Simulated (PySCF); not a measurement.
**C3H7FOSi: NMR shielding calculation**

The run: NMR shielding calculation of C3H7FOSi. Method and program: GIAO PBE0/pcSseg-1 NMR shielding, non-relativistic, gas phase (PySCF 2.14.0).

The geometry comes from this level: GFN2-xTB. Figures and captions count atoms from 1; the log counts them from 0 in places.

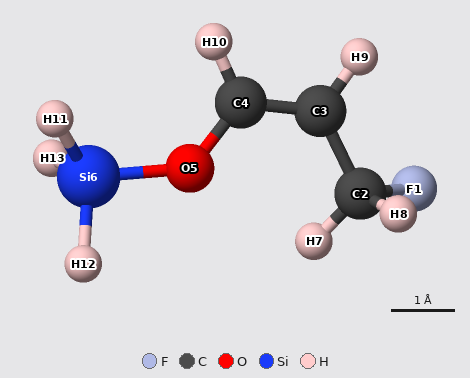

**Figure 1.** The structure (ball-and-stick view, seen at a tilt; atoms are numbered from 1 in the order of the input).

### Summary

```csv
quantity,value
outcome,converged
total energy,−582.592602 hartree
HOMO,−6.98 eV
LUMO,−0.02 eV
dipole moment,2.84 D
"isotropic shielding, F",423.9 ppm
"isotropic shielding, C",40.8 to 106.2 ppm
"isotropic shielding, O",246.3 ppm
"isotropic shielding, Si",384.2 ppm
"isotropic shielding, H",25.4 to 26.8 ppm
hardware,"1 CPU thread, shared host"
wall time,21 s
peak memory,0.69 GiB
```

### The input
```
{"job": {"kind": "nmr", "xc": "PBE0", "basis": "pcSseg-1"}, "charge": 0, "multiplicity": 1}
F     -2.825785    -1.344501    -0.904557
C     -1.939466    -0.296098    -0.797636
C     -1.368516    -0.229637     0.581401
C     -0.097683     0.058681     0.829364
O      0.780866     0.348244    -0.145827
Si     2.410269     0.396960    -0.180752
H     -1.155198    -0.454550    -1.544112
H     -2.508733     0.610401    -1.041257
H     -2.045603    -0.440968     1.392144
H      0.282836     0.096614     1.843165
H      2.919298     1.245755     0.898555
H      2.586211     0.961194    -1.507616
H      2.957115    -0.951607    -0.024343
```

The first line tells a small driver script what to run in PySCF; the rest is the geometry in Å.

Launch command:
```bash
OMP_NUM_THREADS=1 python <driver script> task.json out
```

### What the program printed
```
coarse grid: 11400 points
cycle   1  E = -582.4508243093  dE =  7.030e-01  |g| = 7.232e-01  |ddm| = 3.143e+00
cycle   2  E = -582.3551440691  dE =  9.568e-02  |g| = 1.050e+00  |ddm| = 1.373e+00
cycle   3  E = -582.5383623696  dE = -1.832e-01  |g| = 1.063e-01  |ddm| = 9.242e-01
cycle   4  E = -582.5400052516  dE = -1.643e-03  |g| = 5.678e-02  |ddm| = 1.233e-01
cycle   5  E = -582.5406939187  dE = -6.887e-04  |g| = 1.240e-02  |ddm| = 5.095e-02
cycle   6  E = -582.5407273137  dE = -3.339e-05  |g| = 3.984e-03  |ddm| = 1.237e-02
cycle   7  E = -582.5407308099  dE = -3.496e-06  |g| = 6.936e-04  |ddm| = 2.887e-03
final grid: 105968 points
cycle   8  E = -582.5925860854  dE = -2.292e-05  |g| = 9.102e-03  |ddm| = 1.935e-02
cycle   9  E = -582.5925675381  dE =  1.855e-05  |g| = 1.368e-02  |ddm| = 1.510e-02
cycle  10  E = -582.5926012023  dE = -3.366e-05  |g| = 1.477e-03  |ddm| = 9.964e-03
cycle  11  E = -582.5926016929  dE = -4.906e-07  |g| = 3.122e-04  |ddm| = 1.385e-03
cycle  12  E = -582.5926017113  dE = -1.839e-08  |g| = 1.176e-04  |ddm| = 3.204e-04
cycle  13  E = -582.5926017142  dE = -2.912e-09  |g| = 1.891e-05  |ddm| = 1.009e-04
cycle  14  E = -582.5926017143  dE = -7.890e-11  |g| = 6.507e-06  |ddm| = 2.253e-05
```

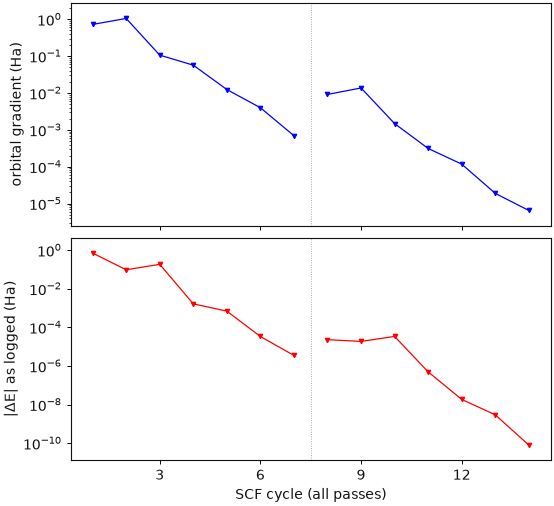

**Figure 2.** Convergence of the self-consistent field: orbital gradient and size of the energy change against the SCF cycle. The dotted line marks the change from a coarse to the final integration grid. The first 7 cycles use a coarse grid, the final grid takes over at cycle 8, and the field converges after 14 cycles in all.

```
converged SCF energy = -582.5926017143

GIAO shielding tensors (ppm)
atom      isotropic    diamagn.    paramagn.     s11        s22        s33       span
  0 F      423.919     468.827     -44.908    405.304    407.805    458.647     53.342
  1 C      106.235     243.484    -137.249     71.968     83.017    163.721     91.753
  2 C       69.355     257.538    -188.183    -33.732     98.271    143.525    177.257
  3 C       40.795     251.506    -210.711    -55.441     69.884    107.941    163.382
  4 O      246.278     400.863    -154.585    139.370    241.918    357.547    218.177
  5 Si     384.232     880.019    -495.786    342.155    350.075    460.466    118.311
  6 H       25.880      29.881      -4.001     21.042     25.840     30.758      9.716
  7 H       26.433      27.999      -1.565     22.174     27.322     29.803      7.629
  8 H       26.409      30.867      -4.458     24.746     26.125     28.356      3.611
  9 H       25.414      30.966      -5.551     22.029     26.009     28.206      6.177
 10 H       26.638      28.935      -2.297     23.647     25.076     31.190      7.543
 11 H       26.761      29.423      -2.663     23.120     25.689     31.472      8.352
 12 H       26.729      29.109      -2.379     23.521     25.121     31.546      8.024
```

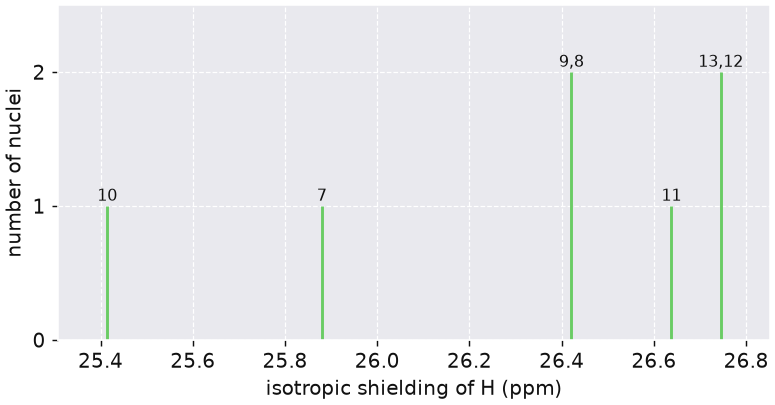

**Figure 3.** Isotropic shieldings of the hydrogen nuclei in this fixed geometry, labelled by atom number; shielding grows to the right, so chemical shift grows to the left. The least shielded is H10 (25.4 ppm), the most shielded H12 (26.8 ppm).

Hardware used: one thread of Arm Neoverse N1. The machine was shared with other jobs.
